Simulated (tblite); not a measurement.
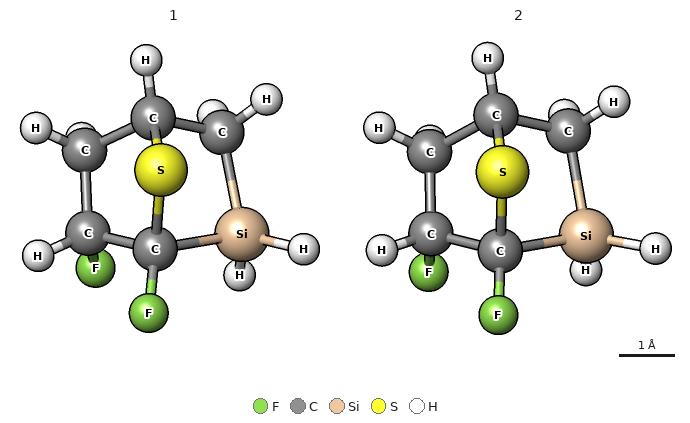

Two geometries of C₅H₈F₂SSi, drawn at one scale. One is the start of a relaxation, the other its converged end. Style: ball-and-stick. Shown face on.

These are results of tblite, GFN2-xTB geometry optimisation, gas phase, not measurements. 

Q: Which geometry has the lower energy?

A: Structure 1 is the relaxed one. The largest move after the best rigid fit is that of an F atom, 0.25 Å. Largest moves by element: F 0.25 Å, H 0.18 Å, S 0.09 Å, C 0.08 Å, Si 0.04 Å. Some distances before and after: H–Si 1.497 → 1.456 Å, C–Si 1.952 → 1.913 Å, C–Si 1.894 → 1.929 Å, C–F 1.358 → 1.385 Å. Among the angles between lasting bonds that change: C–Si–H 115.0° → 106.5°, S–C–H 114.5° → 109.0°, C–C–S 99.6° → 104.0°. Over 66 geometry steps the energy falls by 0.247 eV. Cost: 0.92 s on 1 thread of Arm Neoverse N1 (shared host).
